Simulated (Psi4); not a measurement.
## Run report: C2H8Si, excited-state calculation

- system: C2H8Si, SMILES C[SiH2]C
- method: TDA (wB97X)/def2-SVP, RKS (Psi4 1.11)

The geometry comes from this level: PBE0-D4/def2-TZVP.

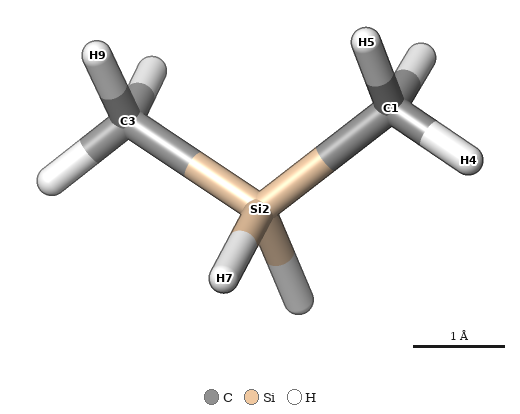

**Figure 1.** The structure as given in the input (stick view, seen at a tilt; atoms are numbered from 1 in the order of the input). Bond lengths as drawn: C–H 1.09 Å, C–Si 1.87 Å and H–Si 1.49 Å.

## Input (calc.dat)
```python
memory 1600 mb

molecule {
  0 1
  C     -1.050200     0.967200    -0.661200
  Si    -0.309200    -0.653200    -0.087600
  C      1.346600    -0.392300     0.745700
  H     -2.015800     0.806900    -1.146100
  H     -0.391700     1.464600    -1.377800
  H     -1.204900     1.644900     0.182100
  H     -0.139900    -1.564200    -1.256100
  H     -1.245100    -1.319300     0.863300
  H      2.058200     0.075200     0.060400
  H      1.772600    -1.342000     1.077400
  H      1.244800     0.255200     1.620300
  symmetry c1
}

set basis def2-SVP
set puream true
set scf_type pk
set dft_radial_points 99
set dft_spherical_points 590
set save_jk true

from psi4.driver.procrouting.response.scf_response import tdscf_excitations
E, wfn = energy('wb97x', return_wfn=True)
states = tdscf_excitations(wfn, states=3, tda=True)
print_variables()
```

Run as:
```bash
psi4 -n 1 calc.dat calc.out
```

## The program's output
```
Psi4 1.11 release

   => Loading Basis Set <=

    Name: DEF2-SVP
    Role: ORBITAL
    Keyword: BASIS

         ---------------------------------------------------------
                                   SCF
                              RKS Reference
                        1 Threads,   1525 MiB Core
         ---------------------------------------------------------

  ==> Geometry <==

    Molecular point group: c1
    Full point group: C1

    Geometry (in Angstrom), charge = 0, multiplicity = 1:

       Center              X                  Y                   Z               Mass
    ------------   -----------------  -----------------  -----------------  -----------------
         C           -0.966674129046     1.156313111742    -0.637663923824    12.000000000000
         SI          -0.225674129046    -0.464086888258    -0.064063923824    27.976926534650
         C            1.430125870954    -0.203186888258     0.769236076176    12.000000000000
         H           -1.932274129046     0.996013111742    -1.122563923824     1.007825032230
         H           -0.308174129046     1.653713111742    -1.354263923824     1.007825032230
         H           -1.121374129046     1.834013111742     0.205636076176     1.007825032230
         H           -0.056374129046    -1.375086888258    -1.232563923824     1.007825032230
         H           -1.161574129046    -1.130186888258     0.886836076176     1.007825032230
         H            2.141725870954     0.264313111742     0.083936076176     1.007825032230
         H            1.856125870954    -1.152886888258     1.100936076176     1.007825032230
         H            1.328325870954     0.444313111742     1.643836076176     1.007825032230

  Running in c1 symmetry.

  Rotational constants: A =      0.56144  B =      0.19688  C =      0.16283 [cm^-1]
  Rotational constants: A =  16831.47247  B =   5902.31156  C =   4881.57153 [MHz]
  Nuclear repulsion =  114.158504220796615

  Charge       = 0
  Multiplicity = 1
  Electrons    = 34
  Nalpha       = 17
  Nbeta        = 17

  ==> Algorithm <==

  SCF Algorithm Type is PK.
  DIIS enabled.
  MOM disabled.
  Fractional occupation disabled.
  Guess Type is SAD.
  Energy threshold   = 1.00e-06
  Density threshold  = 1.00e-06
  Integral threshold = 1.00e-12

  ==> Primary Basis <==

  Basis Set: DEF2-SVP
    Blend: DEF2-SVP
    Number of shells: 44
    Number of basis functions: 86
    Number of Cartesian functions: 89
    Spherical Harmonics?: true
    Max angular momentum: 2

  ==> DFT Potential <==

   => LibXC <=

    Version 7.1.2

   => Composite Functional: WB97X <=

    wB97X Hyb-GGA Exchange-Correlation Functional

    Deriv               =              1
    GGA                 =           TRUE
    Meta                =          FALSE

    Exchange Hybrid     =           TRUE
    MP2 Hybrid          =          FALSE

   => Exchange-Correlation Functionals <=

    1.0000   wB97X range-separated functional

   => Exact (HF) Exchange <=

    0.8423            HF,LR [omega = 0.3000]
    0.1577               HF

   => LibXC Density Thresholds  <==

    XC_HYB_GGA_XC_WB97X:  1.00E-14

   => Molecular Quadrature <=

    Radial Scheme          =       TREUTLER
    Pruning Scheme         =           NONE
    Nuclear Scheme         =       TREUTLER

    Blocking Scheme        =         OCTREE
    BS radius alpha        =              1
    Pruning alpha          =              1
    Radial Points          =             99
    Spherical Points       =            590
    Total Points           =         607572
    Total Blocks           =           4285
    Max Points             =            256
    Max Functions          =             86
    Weights Tolerance      =       1.00E-15

  ==> Integral Setup <==

  Using in-core PK algorithm.
   Calculation information:
      Number of atoms:                  11
      Number of AO shells:              44
      Number of primitives:             82
      Number of atomic orbitals:        89
      Number of basis functions:        86

      Integral cutoff                 1.00e-12
      Number of threads:                 1

  Performing in-core PK
  Using 20998233 doubles for integral storage.
  We computed 473562 shell quartets total.
  Whereas there are 490545 unique shell quartets.

  Computing range-separated integrals for PK
  We computed 473562 wK shell quartets total.
  Whereas there are 490545 wK unique shell quartets.

  ==> DiskJK: Disk-Based J/K Matrices <==

    J tasked:                  Yes
    K tasked:                  Yes
    wK tasked:                 Yes
    Omega:               3.000E-01
    Memory [MiB]:              417
    Schwarz Cutoff:          1E-12

  Cached 50.0% of DFT collocation blocks in 0.607 [GiB].

  Minimum eigenvalue in the overlap matrix is 5.7677089208E-03.
  Reciprocal condition number of the overlap matrix is 1.0251136920E-03.
    Using symmetric orthogonalization.

  ==> Pre-Iterations <==

  SCF Guess: Superposition of Atomic Densities via on-the-fly atomic UHF (no occupation information).

   -------------------------
    Irrep   Nso     Nmo
   -------------------------
     A         86      86
   -------------------------
    Total      86      86
   -------------------------

  ==> Iterations <==

                        Total Energy        Delta E     RMS |[F,P]|

   @RKS iter SAD:  -369.66421228222941   -3.69664e+02   0.00000e+00
   @RKS iter   1:  -370.17962330927912   -5.15411e-01   6.58915e-03 DIIS/ADIIS
   @RKS iter   2:  -370.27460535928549   -9.49821e-02   4.53084e-03 DIIS/ADIIS
   @RKS iter   3:  -370.35436681043905   -7.97615e-02   2.53129e-04 DIIS/ADIIS
   @RKS iter   4:  -370.35492541494625   -5.58605e-04   5.61817e-05 DIIS
   @RKS iter   5:  -370.35495038408965   -2.49691e-05   1.19131e-05 DIIS
   @RKS iter   6:  -370.35495153514103   -1.15105e-06   2.43747e-06 DIIS
   @RKS iter   7:  -370.35495159325990   -5.81189e-08   5.92028e-07 DIIS
  Energy and wave function converged.

  ==> Post-Iterations <==

   Electrons on quadrature grid:
      Ntotal   =   34.0000021726 ; deviation = 2.173e-06

    Orbital Energies [Eh]
    ---------------------

    Doubly Occupied:

       1A    -66.096170     2A    -10.253532     3A    -10.253496
       4A     -5.366435     5A     -3.725907     6A     -3.725598
       7A     -3.725224     8A     -0.833311     9A     -0.803836
      10A     -0.613765    11A     -0.526988    12A     -0.522497
      13A     -0.501973    14A     -0.501405    15A     -0.418125
      16A     -0.416565    17A     -0.413212

    Virtual:

      18A      0.134240    19A      0.143177    20A      0.177595
      21A      0.189959    22A      0.204374    23A      0.212121
      24A      0.232852    25A      0.239345    26A      0.240633
      27A      0.244083    28A      0.379525    29A      0.419327
      30A      0.431198    31A      0.467250    32A      0.479530
      33A      0.505077    34A      0.632470    35A      0.656264
      36A      0.658085    37A      0.666613    38A      0.678485
      39A      0.703611    40A      0.722561    41A      0.733465
      42A      0.771972    43A      0.778326    44A      0.793784
      45A      0.796261    46A      0.808181    47A      0.814762
      48A      0.967262    49A      0.995351    50A      1.033846
      51A      1.037189    52A      1.037987    53A      1.304800
      54A      1.310182    55A      1.369189    56A      1.411355
      57A      1.644790    58A      1.650967    59A      1.652313
      60A      1.688785    61A      1.768406    62A      1.828485
      63A      1.836625    64A      1.865825    65A      1.886989
      66A      1.914112    67A      1.937376    68A      2.026460
      69A      2.048272    70A      2.057652    71A      2.126338
      72A      2.127368    73A      2.178285    74A      2.309006
      75A      2.375553    76A      2.384395    77A      2.536093
      78A      2.557465    79A      2.565853    80A      2.589182
      81A      2.810851    82A      2.818369    83A      3.035958
      84A      3.037046    85A      3.039851    86A      3.062315

    Final Occupation by Irrep:
              A
    DOCC [    17 ]
    NA   [    17 ]
    NB   [    17 ]

  @RKS Final Energy:  -370.35495159325990

   => Energetics <=

    Nuclear Repulsion Energy =            114.1585042207966154
    One-Electron Energy =                -734.9498793628093836
    Two-Electron Energy =                 275.3781899793909247
    DFT Exchange-Correlation Energy =     -24.9417664306380900
    Empirical Dispersion Energy =           0.0000000000000000
    VV10 Nonlocal Energy =                  0.0000000000000000
    Total Energy =                       -370.3549515932598979

Computation Completed

Properties will be evaluated at   0.000000,   0.000000,   0.000000 [a0]

Properties computed using the SCF density matrix

 Multipole Moments:

 ------------------------------------------------------------------------------------
     Multipole            Electronic (a.u.)      Nuclear  (a.u.)        Total (a.u.)
 ------------------------------------------------------------------------------------

 L = 1.  Multiply by 2.5417464519 to convert [e a0] to [Debye]
 Dipole X            :         -0.5614436            0.6948138            0.1333701
 Dipole Y            :         -1.1534332            1.4281526            0.2747194
 Dipole Z            :         -0.1593168            0.1971487            0.0378319
 Magnitude           :                                                    0.3077167

 ------------------------------------------------------------------------------------

	total time  =         14 seconds =       0.23 minutes

******************************************************************************************
**********                               WARNING                                **********
**********       The names of excited state variables changed between 1.5       **********
**********     and 1.6. For a quick solution, remove the symmetry specifier     **********
**********   from the variable name. For full details, see 'Notes on Psivars'   **********
**********                        in the documentation.                         **********
******************************************************************************************

         ---------------------------------------------------------
                         TDSCF excitation energies
         ---------------------------------------------------------

  ==> Options <==

     Residual threshold  : 1.0000e-04
     Initial guess       : denominators
     Reference           : RHF
     Solver type         : TDA (Davidson)

  ==> Requested Excitations <==

      3 singlet states with A symmetry

  ==> Seeking the lowest 3 singlet states with A symmetry

                         Generalized Davidson Solver

  ==> Options <==

    Max number of iterations        = 60
    Eigenvector tolerance           = 1.0000e-04
    Max number of expansion vectors = 600

  => Iterations <=
                           Max[D[value]]     Max[|R|]   # vectors
  DavidsonSolver iter   1:   3.64628e-01  5.52505e-02     12
  DavidsonSolver iter   2:   1.07402e-02  2.33427e-02     15
  DavidsonSolver iter   3:   8.72952e-04  8.64047e-03     18
  DavidsonSolver iter   4:   1.61638e-04  4.21758e-03     21
  DavidsonSolver iter   5:   3.20959e-05  1.76510e-03     24
  DavidsonSolver iter   6:   5.08796e-06  6.35259e-04     27
  DavidsonSolver iter   7:   7.00889e-07  3.39153e-04     30
  DavidsonSolver iter   8:   1.42720e-07  1.54957e-04     31
  DavidsonSolver iter   9:   2.07991e-08  9.24027e-05     32      Converged

******************************************************************************************
**********                               WARNING                                **********
**********  Length-gauge rotatory strengths are **NOT** gauge-origin invariant  **********
******************************************************************************************

                                    Excitation Energy         Total Energy        Oscillator Strength             Rotatory Strength
     #   Sym: GS->ES (Trans)        au              eV              au          au (length)    au (velocity)    au (length)    au (velocity)
    ---- -------------------- --------------- --------------- --------------- --------------- --------------- --------------- ---------------
     1        A->A (1 A)       0.34920         9.50231        -370.00575       0.0663          0.0723          0.0001          0.0001
     2        A->A (1 A)       0.35305         9.60689        -370.00190       0.0000          0.0000         -0.0000         -0.0000
     3        A->A (1 A)       0.35767         9.73263        -369.99728       0.0170          0.0032         -0.0001         -0.0001

Contributing excitations
Only contributions with abs(coeff) > 1.00e-01 will be printed:

Excited State    1 (1 A):   0.34920 au   130.48 nm f = 0.0663
  Sums of squares: Xssq =  1.000000e+00
     16a  ->  19a     0.212199 ( 4.503%)
     16a  ->  24a    -0.148452 ( 2.204%)
     17a  ->  18a    -0.938859 (88.146%)
     17a  ->  21a     0.161667 ( 2.614%)

Excited State    2 (1 A):   0.35305 au   129.06 nm f = 0.0000
  Sums of squares: Xssq =  1.000000e+00
     15a  ->  19a    -0.948310 (89.929%)
     15a  ->  24a     0.210284 ( 4.422%)
     15a  ->  27a     0.113644 ( 1.292%)
     17a  ->  20a     0.162984 ( 2.656%)

Excited State    3 (1 A):   0.35767 au   127.39 nm f = 0.0170
  Sums of squares: Xssq =  1.000000e+00
     15a  ->  18a    -0.845895 (71.554%)
     15a  ->  21a     0.311138 ( 9.681%)
     16a  ->  20a     0.388685 (15.108%)

******************************************************************************************
**********                               WARNING                                **********
**********       The names of excited state variables changed between 1.5       **********
**********     and 1.6. For a quick solution, remove the symmetry specifier     **********
**********   from the variable name. For full details, see 'Notes on Psivars'   **********
**********                        in the documentation.                         **********
******************************************************************************************

  Variable Map:
  ----------------------------------------------------------------------------
  "CURRENT ENERGY"              =>    -370.354951593260
  "CURRENT REFERENCE ENERGY"    =>    -370.354951593260
  "DD SOLVATION ENERGY"         =>       0.000000000000
  "DFT FUNCTIONAL TOTAL ENERGY" =>    -370.354951593260
  "DFT TOTAL ENERGY"            =>    -370.354951593260
  "DFT VV10 ENERGY"             =>       0.000000000000
  "DFT XC ENERGY"               =>     -24.941766430638
  "GRID ELECTRONS ALPHA"        =>      17.000001086275
  "GRID ELECTRONS BETA"         =>      17.000001086275
  "GRID ELECTRONS TOTAL"        =>      34.000002172550
  "NUCLEAR REPULSION ENERGY"    =>     114.158504220797
  "ONE-ELECTRON ENERGY"         =>    -734.949879362809
  "PCM POLARIZATION ENERGY"     =>       0.000000000000
  "PE ENERGY"                   =>       0.000000000000
  "SCF ITERATION ENERGY"        =>    -370.354951593260
  "SCF ITERATIONS"              =>       7.000000000000
  "SCF TOTAL ENERGY"            =>    -370.354951593260
  "TWO-ELECTRON ENERGY"         =>     275.378189979391
  "XC GRID RADIAL POINTS"       =>      99.000000000000
  "XC GRID SPHERICAL POINTS"    =>     590.000000000000
  "XC GRID TOTAL POINTS"        =>  607572.000000000000

  Array Variable Map:
  ----------------------------------------------------------------------------
  "CURRENT DIPOLE"              =>       0.133370127414 ... 0.037831877611 1 by 3
  "SCF DIPOLE"                  =>       0.133370127414 ... 0.037831877611 1 by 3
  "SCF TOTAL ENERGIES"          =>    -369.664212282229 ... -370.354951593260 1 by 8

    Psi4 run time: 0:00:50.60
```

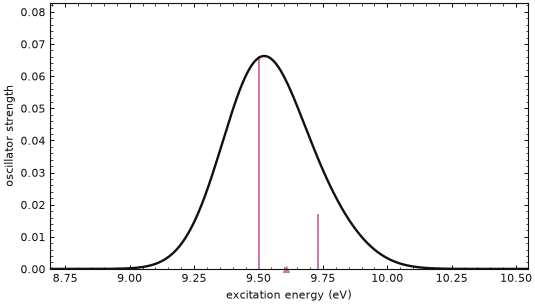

**Figure 2.** Computed excitations as sticks (degenerate states added up, dark ones marked on the axis), with a Gaussian envelope of 0.35 eV full width at half maximum, scaled to the tallest. Of the 3 states the lowest lies at 9.50 eV (f = 0.066); the strongest line is at 9.50 eV, or 130 nm (f = 0.066).

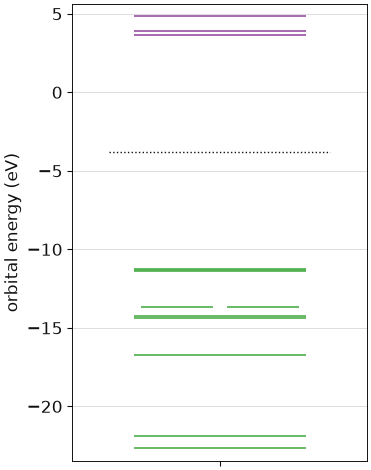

**Figure 3.** Orbital energies near the frontier; the dotted line parts filled from empty levels, and levels within 0.02 eV of each other stand side by side. Highest filled −11.24 eV, lowest empty 3.65 eV, 14.89 eV apart.

## Summary

- outcome: converged
- total energy: −370.354952 hartree
- basis functions: 86
- HOMO: −11.24 eV
- LUMO: 3.65 eV
- dipole moment: 0.78 D
- lowest excitation: 9.50 eV
- hardware: 1 thread of Intel Xeon (Sapphire Rapids), 16 GiB of memory available, shared host
- wall time: 52 s
- peak memory: 1 GiB
